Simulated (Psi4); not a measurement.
**BH₄ (charge −1): property calculation**

The run: property calculation of BH₄, charge −1. Method and program: mPW1K/pcseg-3, RKS (Psi4 1.11).

The geometry comes from this level: GFN2-xTB.

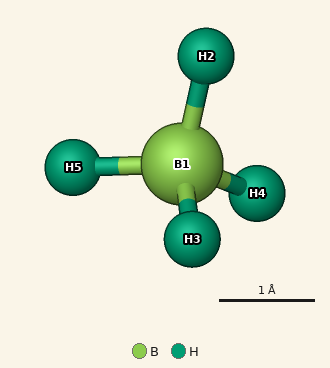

The input geometry (ball-and-stick view, seen at a tilt; atoms are numbered from 1 in the order of the input). Bond lengths as drawn: B–H 1.23 Å.

### Input file (input.json)
```
{
 "schema_name": "qcschema_input",
 "schema_version": 1,
 "molecule": {
  "schema_name": "qcschema_molecule",
  "schema_version": 2,
  "symbols": ["B", "H", "H", "H", "H"],
  "geometry": [0.00018897, 0.00032125, -0.00020787, 1.29193016, 1.88407584, 0.41137448, 1.37258367, -1.86797538, -0.12674393, -1.13461046, 0.26399474, -2.00945917, -1.53009235, -0.28039756, 1.72503649],
  "molecular_charge": -1,
  "molecular_multiplicity": 1
 },
 "driver": "energy",
 "model": {
  "method": "mpw1k",
  "basis": "pcseg-3"
 },
 "keywords": {
  "scf_properties": ["ESP_AT_NUCLEI", "WIBERG_LOWDIN_INDICES"]
 }
}
```

Machine: 1 thread of AMD EPYC (Zen 5), 24 GiB of memory available, shared host.

Run as:
```bash
psi4 --qcschema input.json -n 1 --memory 1600MB
```

### The program's output
```
Psi4 1.11 release

   => Loading Basis Set <=

    Name: PCSEG-3
    Role: ORBITAL
    Keyword: BASIS

         ---------------------------------------------------------
                                   SCF
                              RKS Reference
                        1 Threads,   1525 MiB Core
         ---------------------------------------------------------

  ==> Geometry <==

    Molecular point group: c1
    Full point group: C1

    Geometry (in Bohr), charge = -1, multiplicity = 1:

       Center              X                  Y                   Z               Mass
    ------------   -----------------  -----------------  -----------------  -----------------
         B            0.000063312183     0.000106364145    -0.000069643669    11.009305360000
         H            1.291804502183     1.883860954145     0.411512706331     1.007825032230
         H            1.372458012183    -1.868190265855    -0.126605703669     1.007825032230
         H           -1.134736117817     0.263779854145    -2.009320943669     1.007825032230
         H           -1.530218007817    -0.280612445855     1.725174716331     1.007825032230

  Running in c1 symmetry.

  Rotational constants: A =      4.15722  B =      4.15357  C =      4.15192 [cm^-1]
  Rotational constants: A = 124630.37810  B = 124521.02877  C = 124471.49531 [MHz]
  Nuclear repulsion =   10.195336367780206

  Charge       = -1
  Multiplicity = 1
  Electrons    = 10
  Nalpha       = 5
  Nbeta        = 5

  ==> Algorithm <==

  SCF Algorithm Type is DF.
  DIIS enabled.
  MOM disabled.
  Fractional occupation disabled.
  Guess Type is SAD.
  Energy threshold   = 1.00e-06
  Density threshold  = 1.00e-06
  Integral threshold = 1.00e-12

  ==> Primary Basis <==

  Basis Set: PCSEG-3
    Blend: PCSEG-3
    Number of shells: 60
    Number of basis functions: 192
    Number of Cartesian functions: 228
    Spherical Harmonics?: true
    Max angular momentum: 4

  ==> DFT Potential <==

   => LibXC <=

    Version 7.1.2

   => Composite Functional: MPW1K <=

    mPW1K Hyb-GGA Exchange-Correlation Functional

    Deriv               =              1
    GGA                 =           TRUE
    Meta                =          FALSE

    Exchange Hybrid     =           TRUE
    MP2 Hybrid          =          FALSE

   => Exchange Functionals <=

    0.5720   mPW91 of Adamo & Barone

   => Exact (HF) Exchange <=

    0.4280               HF

   => Correlation Functionals <=

   => LibXC Density Thresholds  <==

    XC_HYB_GGA_XC_MPW1K:  1.00E-15

   => Molecular Quadrature <=

    Radial Scheme          =       TREUTLER
    Pruning Scheme         =           NONE
    Nuclear Scheme         =       TREUTLER

    Blocking Scheme        =         OCTREE
    BS radius alpha        =              1
    Pruning alpha          =              1
    Radial Points          =             75
    Spherical Points       =            302
    Total Points           =         110437
    Total Blocks           =            892
    Max Points             =            256
    Max Functions          =            189
    Weights Tolerance      =       1.00E-15

   => Loading Basis Set <=

    Name: (PCSEG-3 AUX)
    Role: JKFIT
    Keyword: DF_BASIS_SCF

  ==> Integral Setup <==

  DFHelper Memory: AOs need 0.048 GiB; user supplied 0.575 GiB.
  SCF_SUBTYPE=INCORE selected. In-core MEM_DF algorithm will be used.
  Using in-core AOs.

  ==> MemDFJK: Density-Fitted J/K Matrices <==

    J tasked:                   Yes
    K tasked:                   Yes
    wK tasked:                   No
    Memory [MiB]:               588
    Algorithm:                 Core
    Schwarz Cutoff:           1E-12
    Mask sparsity (%):       0.2930
    Fitting Condition:        1E-10

   => Auxiliary Basis Set <=

  Basis Set: (PCSEG-3 AUX)
    Blend: DEF2-UNIVERSAL-JKFIT
    Number of shells: 49
    Number of basis functions: 147
    Number of Cartesian functions: 169
    Spherical Harmonics?: true
    Max angular momentum: 4

  Cached 100.0% of DFT collocation blocks in 0.543 [GiB].

  Minimum eigenvalue in the overlap matrix is 2.1760082098E-04.
  Reciprocal condition number of the overlap matrix is 2.3030325683E-05.
    Using symmetric orthogonalization.

  ==> Pre-Iterations <==

  SCF Guess: Superposition of Atomic Densities via on-the-fly atomic UHF (no occupation information).

   -------------------------
    Irrep   Nso     Nmo
   -------------------------
     A        192     192
   -------------------------
    Total     192     192
   -------------------------

  ==> Iterations <==

                           Total Energy        Delta E     RMS |[F,P]|

   @DF-RKS iter SAD:   -26.61152767479207   -2.66115e+01   0.00000e+00
   @DF-RKS iter   1:   -27.04064661939590   -4.29119e-01   2.94837e-03 ADIIS/DIIS
   @DF-RKS iter   2:   -27.11400293846115   -7.33563e-02   2.23660e-03 ADIIS/DIIS
   @DF-RKS iter   3:   -27.26316550249415   -1.49163e-01   1.17902e-04 ADIIS/DIIS
   @DF-RKS iter   4:   -27.26357765023572   -4.12148e-04   7.81194e-06 DIIS
   @DF-RKS iter   5:   -27.26358056596184   -2.91573e-06   9.66426e-07 DIIS
   @DF-RKS iter   6:   -27.26358062541409   -5.94523e-08   1.66602e-07 DIIS
  Energy and wave function converged.

  ==> Post-Iterations <==

   Electrons on quadrature grid:
      Ntotal   =   10.0000001120 ; deviation = 1.120e-07

    Orbital Energies [Eh]
    ---------------------

    Doubly Occupied:

       1A     -6.674764     2A     -0.324132     3A     -0.107143
       4A     -0.107075     5A     -0.106909

    Virtual:

       6A      0.180406     7A      0.180416     8A      0.180437
       9A      0.193638    10A      0.275344    11A      0.275370
      12A      0.275400    13A      0.400475    14A      0.400480
      15A      0.400517    16A      0.442953    17A      0.518871
      18A      0.518915    19A      0.522188    20A      0.544318
      21A      0.544372    22A      0.544503    23A      0.727848
      24A      0.727914    25A      0.727936    26A      0.734238
      27A      0.734352    28A      0.734360    29A      0.833282
      30A      0.833449    31A      0.833650    32A      0.874387
      33A      0.952996    34A      0.953140    35A      0.953157
      36A      1.016102    37A      1.016493    38A      1.096569
      39A      1.098045    40A      1.098302    41A      1.098527
      42A      1.350573    43A      1.350666    44A      1.359329
      45A      1.425844    46A      1.426158    47A      1.426506
      48A      1.747029    49A      1.747213    50A      1.747218
      51A      1.797083    52A      1.797234    53A      1.797736
      54A      2.026135    55A      2.026421    56A      2.026593
      57A      2.231516    58A      2.231950    59A      2.232235
      60A      2.246065    61A      2.246524    62A      2.296579
      63A      2.296983    64A      2.297274    65A      2.361527
      66A      2.387272    67A      2.387861    68A      2.615646
      69A      2.616369    70A      2.617166    71A      2.787953
      72A      2.795880    73A      2.796908    74A      2.797177
      75A      2.802718    76A      2.803058    77A      2.803665
      78A      3.039614    79A      3.039956    80A      3.040458
      81A      3.208723    82A      3.398557    83A      3.398794
      84A      3.399137    85A      3.516999    86A      3.517584
      87A      3.519056    88A      3.818704    89A      3.819700
      90A      4.011074    91A      4.011707    92A      4.016089
      93A      4.016904    94A      4.017550    95A      4.154830
      96A      4.849487    97A      4.850995    98A      4.851860
      99A      5.053751   100A      5.234364   101A      5.234378
     102A      5.234712   103A      5.495034   104A      5.495188
     105A      5.495719   106A      5.693657   107A      5.694406
     108A      5.766271   109A      5.767941   110A      5.768159
     111A      5.954197   112A      5.954412   113A      5.954633
     114A      6.417659   115A      6.418181   116A      6.418602
     117A      6.696002   118A      6.812405   119A      6.813180
     120A      7.217012   121A      7.217286   122A      7.217471
     123A      7.347878   124A      7.348819   125A      7.349955
     126A      7.942343   127A      8.032292   128A      8.032461
     129A      8.032813   130A      8.109543   131A      8.110190
     132A      8.140754   133A      8.140845   134A      8.140987
     135A      8.381971   136A      8.382801   137A      8.754846
     138A      8.755619   139A      8.756251   140A      8.905711
     141A      8.908126   142A      8.908153   143A      9.201526
     144A      9.202068   145A      9.202173   146A      9.508979
     147A      9.595568   148A      9.627296   149A      9.627507
     150A      9.627664   151A      9.641232   152A      9.641481
     153A      9.641509   154A      9.778205   155A     10.121280
     156A     10.121421   157A     10.122375   158A     10.297503
     159A     10.298075   160A     10.298758   161A     10.613434
     162A     10.614513   163A     10.693069   164A     10.695517
     165A     10.696409   166A     10.841205   167A     10.978548
     168A     10.979648   169A     11.483521   170A     11.483635
     171A     11.484801   172A     11.890538   173A     11.893380
     174A     11.894242   175A     13.767989   176A     13.768128
     177A     14.294603   178A     14.294724   179A     14.296249
     180A     19.690412   181A     19.691070   182A     19.691157
     183A     19.771086   184A     19.794020   185A     19.794219
     186A     19.794447   187A     19.851753   188A     19.852081
     189A     20.366345   190A     20.367655   191A     20.368643
     192A     20.827500

    Final Occupation by Irrep:
              A
    DOCC [     5 ]
    NA   [     5 ]
    NB   [     5 ]

  @DF-RKS Final Energy:   -27.26358062541409

   => Energetics <=

    Nuclear Repulsion Energy =             10.1953363677802056
    One-Electron Energy =                 -57.8543569417958707
    Two-Electron Energy =                  23.7837068416226707
    DFT Exchange-Correlation Energy =      -3.3882668930210995
    Empirical Dispersion Energy =           0.0000000000000000
    VV10 Nonlocal Energy =                  0.0000000000000000
    Total Energy =                        -27.2635806254140931

Computation Completed

Properties will be evaluated at   0.000000,   0.000000,   0.000000 [a0]

Properties computed using the SCF density matrix

 Electrostatic potentials at the nuclear coordinates:
 ---------------------------------------------
   Center     Electrostatic Potential (a.u.)
 ---------------------------------------------
    1  B           -11.766066349722
    2  H            -1.424738072701
    3  H            -1.424708051370
    4  H            -1.424620927315
    5  H            -1.424602612051
 ---------------------------------------------

 Multipole Moments:

 ------------------------------------------------------------------------------------
     Multipole            Electronic (a.u.)      Nuclear  (a.u.)        Total (a.u.)
 ------------------------------------------------------------------------------------

 L = 1.  Multiply by 2.5417464519 to convert [e a0] to [Debye]
 Dipole X            :          0.0014679           -0.0003751            0.0010929
 Dipole Y            :          0.0011548           -0.0006301            0.0005247
 Dipole Z            :         -0.0006142            0.0004126           -0.0002016
 Magnitude           :                                                    0.0012289

 ------------------------------------------------------------------------------------

  Wiberg Bond Indices using Orthogonal Lowdin Orbitals:

  Irrep: 1 Size: 5 x 5

                 1                   2                   3                   4                   5

    1     0.00000000000000     0.96695284036769     0.96670320951894     0.96643677680326     0.96624250831939
    2     0.96695284036769     0.00000000000000     0.15142172054785     0.15142201145784     0.15138345195709
    3     0.96670320951894     0.15142172054785     0.00000000000000     0.15135568447596     0.15134936116587
    4     0.96643677680326     0.15142201145784     0.15135568447596     0.00000000000000     0.15096810360846
    5     0.96624250831939     0.15138345195709     0.15134936116587     0.15096810360846     0.00000000000000

  Atomic Valences:

 #  #
 Irrep: 1
      1:    3.866335335009286
      2:    1.421180024330468
      3:    1.420829975708626
      4:    1.420182576345534
      5:    1.419943425050807

	total time  =          5 seconds =       0.08 minutes

    Psi4 run time: 0:00:04.29
```

### File result.json
```
{
 "driver": "energy",
 "model": {
  "method": "mpw1k",
  "basis": "pcseg-3"
 },
 "success": true,
 "return_result": -27.263580625414093,
 "properties": {
  "calcinfo_nbasis": 192,
  "calcinfo_nmo": 192,
  "calcinfo_nalpha": 5,
  "calcinfo_nbeta": 5,
  "calcinfo_natom": 5,
  "nuclear_repulsion_energy": 10.195336367780206,
  "return_energy": -27.263580625414093,
  "scf_one_electron_energy": -57.85435694179587,
  "scf_two_electron_energy": 23.78370684162267,
  "scf_xc_energy": -3.3882668930210995,
  "scf_dipole_moment": [0.00109285860204833, 0.0005246932747526856, -0.00020162330719469823],
  "scf_total_energy": -27.263580625414093,
  "scf_iterations": 6
 }
}
```

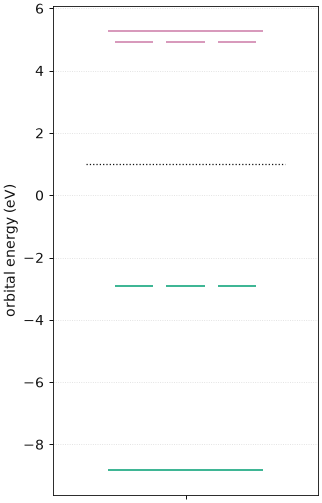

Orbital energies near the frontier; the dotted line parts filled from empty levels, and levels within 0.02 eV of each other stand side by side. Highest filled −2.91 eV, lowest empty 4.91 eV, 7.82 eV apart.

### Results in brief

| quantity | value |
| --- | --- |
| outcome | converged |
| total energy | −27.263581 hartree |
| basis functions | 192 |
| HOMO | −2.91 eV |
| LUMO | 4.91 eV |
| wall time | 5.1 s |
| peak memory | 0.81 GiB |
